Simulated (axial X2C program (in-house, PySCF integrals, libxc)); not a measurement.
KLi⁺: relativistic diatomic calculation

System: KLi⁺, single determinant with M_S = 1/2 and |Λ| = 0.
Method: M06, spin-free X2C-1e, K dyall-cv3z, Li dyall-cv3z (cores contracted) (axial X2C program (in-house, PySCF integrals, libxc)).

## Key numbers

```
                    quantity                                                                  value
                     outcome                                                              converged
              bond length rₑ                                                                4.079 Å
                          ωₑ                                                             112.8 cm⁻¹
       energy at the minimum                                                     −609.56892 hartree
   depth below the fragments                                                                0.45 eV
largest ⟨S²⟩ along the curve                                                                   0.75
                    hardware  1 thread of AMD EPYC (Zen 5), 16 GiB of memory available, shared host
                   wall time                                                                    2 s
                 peak memory                                                               0.44 GiB
```

## The input
```
{"zs": [19, 3], "q": 1, "bas": ["dyall-cv3z", "dyall-cv3z"], "levels": ["PBE0", "HF", "M06"], "cc": true, "r0": 3.29, "thr": -2.0, "nmax": 90, "npts": 10, "nst": 2, "ntry": 6}
```

The line is the task of a batch: nuclear charges, charge, bases, the levels to run, a first guess of the distance and further settings. This report covers M06 without spin-orbit coupling. The log is that of the reference distance 3.866 Å.

Launched within a batch (the task file carries these settings):
```bash
python <driver script> task.json out
```

## Log
```
spin-free X2C-1e  M06
basis functions 139  fitting functions 552  grid points 5093
iter        total energy     max residual
   1       -609.566353811     9.86e-02
   2       -609.568568405     2.94e-03
   3       -609.568648935     3.85e-03
   4       -609.568663172     4.60e-04
   5       -609.568664697     3.59e-04
   6       -609.568664978     1.23e-04
   7       -609.568665005     2.63e-05
   8       -609.568665009     1.31e-05
converged
one-electron -848.86117581  Coulomb 266.86348150  exact exchange -9.33217941  xc functional -26.04093847  nuclear repulsion 7.80214719
```

## The points of the curve

| R (Å) | E (hartree) | dipole (D; origin at the first atom, positive when the second is positive) | highest filled (eV) | lowest empty (eV) |
| --- | --- | --- | --- | --- |
| 3.363 | −609.564895 | 5.49 | −7.84 | −5.36 |
| 3.518 | −609.566711 | 5.66 | −7.73 | −5.31 |
| 3.634 | −609.567618 | 5.77 | −7.64 | −5.30 |
| 3.750 | −609.568252 | 5.87 | −7.56 | −5.32 |
| 3.866 | −609.568665 | 5.97 | −7.47 | −5.29 |
| 4.001 | −609.568886 | 6.07 | −7.38 | −5.28 |
| 4.137 | −609.568911 | 6.15 | −7.29 | −5.30 |
| 4.311 | −609.568683 | 6.22 | −7.18 | −5.28 |
| 4.523 | −609.568150 | 6.20 | −7.06 | −5.33 |
| 4.832 | −609.567083 | 6.18 | −6.89 | −5.37 |

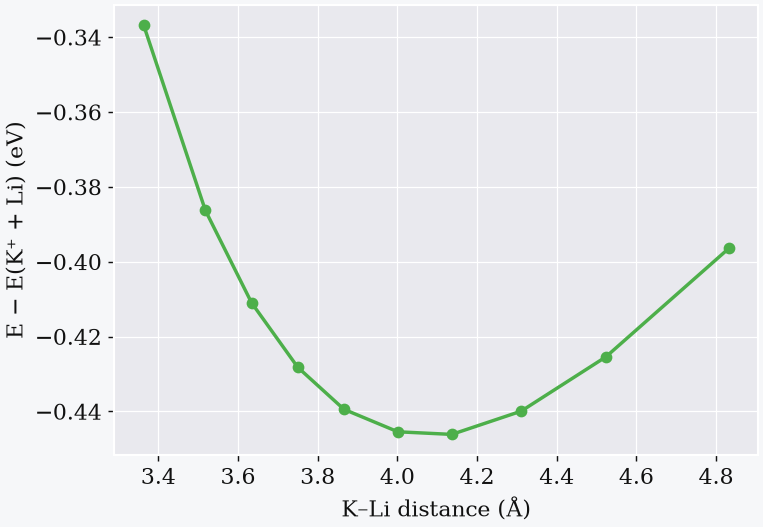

Figure 1. Energy at 10 bond lengths, for one set of occupations held fixed; the line joins the points. A polynomial of degree 6 through 9 points gives rₑ = 4.079 Å, ωₑ = 112.8 cm⁻¹, ωₑxₑ = 1.2 cm⁻¹ and Bₑ = 0.1704 cm⁻¹. The minimum lies 0.45 eV below K⁺ + Li, each computed as one determinant at the same level.

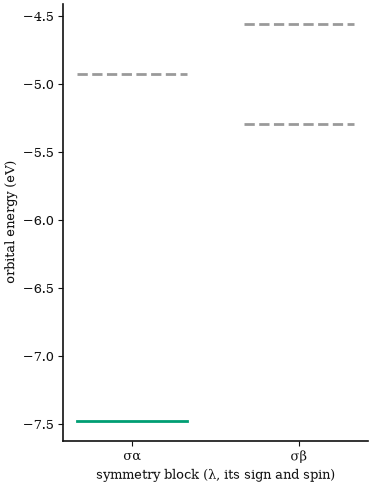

Figure 2. Orbital energies near the frontier at 3.87 Å, filled (solid) and empty (dashed); a label such as π−α means λ = −1 and α spin. The highest filled orbital (σα; 51 % Li s, 21 % K s) lies at −7.47 eV, the lowest empty one (σβ; 73 % K s, 18 % Li s) at −5.29 eV.
